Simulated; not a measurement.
# CH$_{6}$AlNSi (SMILES N=[C]([AlH2])[SiH3]): what the fields show

The calculation's input:

```
crystal:
  periodic: [false, false, false]
  atoms:
    - {symbol: N, position_ang: [-1.540107, 0.254188, -0.750317]}
    - {symbol: C, position_ang: [-0.389568, 0.091452, -0.201570]}
    - {symbol: Al, position_ang: [0.835477, 1.657453, -0.132517]}
    - {symbol: Si, position_ang: [-0.008850, -1.633000, 0.474955]}
    - {symbol: H, position_ang: [-1.670135, 1.215462, -1.091491]}
    - {symbol: H, position_ang: [0.184359, 2.946499, -0.797007]}
    - {symbol: H, position_ang: [2.288636, 1.644010, 0.503394]}
    - {symbol: H, position_ang: [-1.134117, -2.575637, 0.258157]}
    - {symbol: H, position_ang: [0.292409, -1.512782, 1.929311]}
    - {symbol: H, position_ang: [1.225098, -2.138644, -0.189915]}
basis:
  gaussian: {orbitals: def2-TZVPP}
hamiltonian: {xc: pbe0, dispersion: d4}
output: {orbitals: {seedname: orbitals}}
```

Run with:

```sh
dft run in.yaml --threads 2 --pin off --events-out ev --progress --plain --max-ram 4352MiB
```

Geometry: PBE0-D4/def2-TZVP.

Method: RKS PBE0-D4/def2-TZVPP.

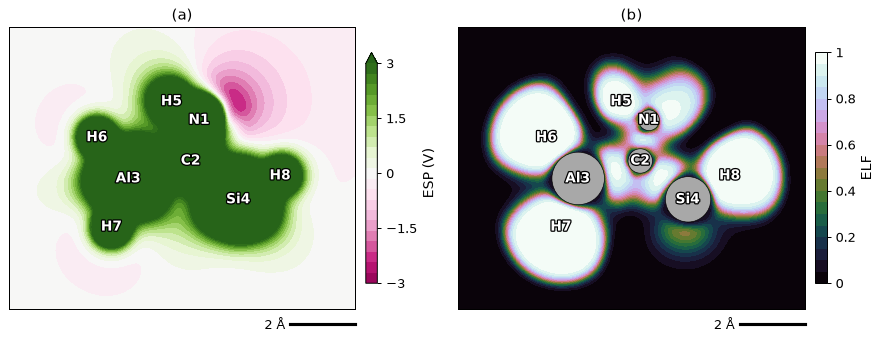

Figure 1. (a) electrostatic potential; (b) ELF on the plane of atoms H6, Al3 and H7. Grey discs cover the atomic cores in the ELF map.

What do the fields say about this system?

- The plane passes through N, C, Al, Si and H nuclei.
- C–N (1.29 Å): the ELF peaks at about 0.90 between the atoms, as expected for localised, covalent bonding.
- C–Si (1.89 Å): the ELF peaks at about 0.95 between the atoms, as expected for localised, covalent bonding.
- C–Al (1.99 Å): the ELF peaks at about 0.95 between the atoms, as expected for a polar covalent bond.
- N–H (1.03 Å): the ELF climbs to about 1 towards the hydrogen, as it does in any bond to H (an ordinary covalent bond to hydrogen).
- Si–H (1.48 Å): the ELF climbs to about 1 towards the hydrogen.
- The ELF also peaks beside N1, away from the bonds: lone-pair regions.
- In this plane, outside the dense part of the molecule, the potential is most negative (−2.4 V) near N1.

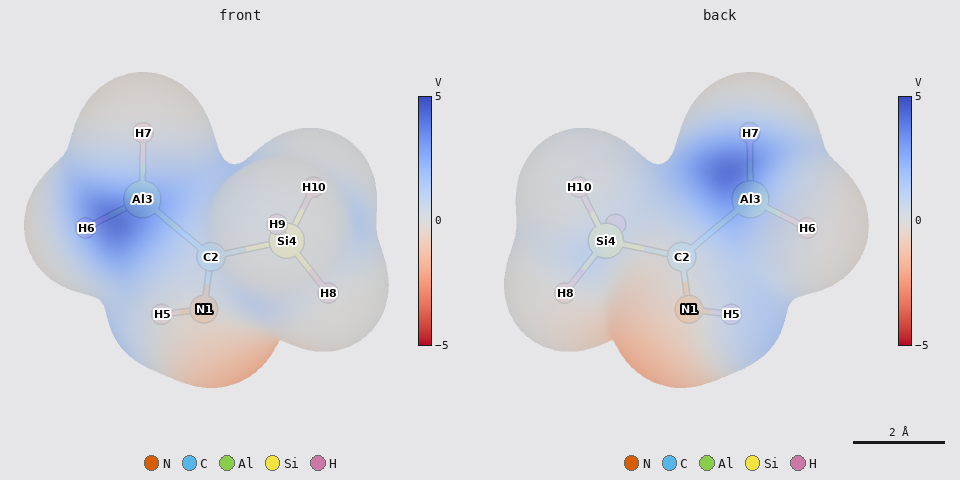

Figure 2. The electrostatic potential painted on the density surface at 0.002 e/bohr³, seen from the front and from behind; the colour scale runs from red (negative) to blue (positive).

Where is the surface potential most negative and most positive?

The most negative region (about −1.7 V, or −39 kcal/mol for a unit charge) lies over N1, the most positive (about +4.1 V, or +95 kcal/mol for a unit charge) over Al3. N1 is a likely acceptor of a hydrogen bond.

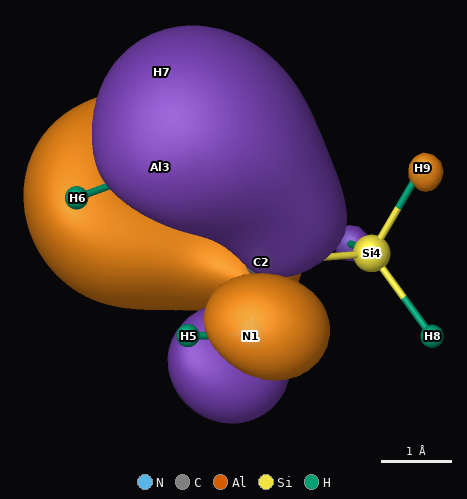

Figure 3. One frontier orbital at ±0.08 Å⁻³ᐟ² (orange and purple are the two phases), seen at a tilt.

Which orbital is it: HOMO or LUMO?

The LUMO, at −2.31 eV. It lies mainly on Al3 (about 55 %), N1 (about 20 %) and C2 (about 15 %).

Timing: the PBE0-D4/def2-TZVPP single point behind this (10 atoms in its input) took 3.4 s (wall time) on 2 threads of Arm Neoverse V2. The host was shared, so the time is rough. The program was a development build.
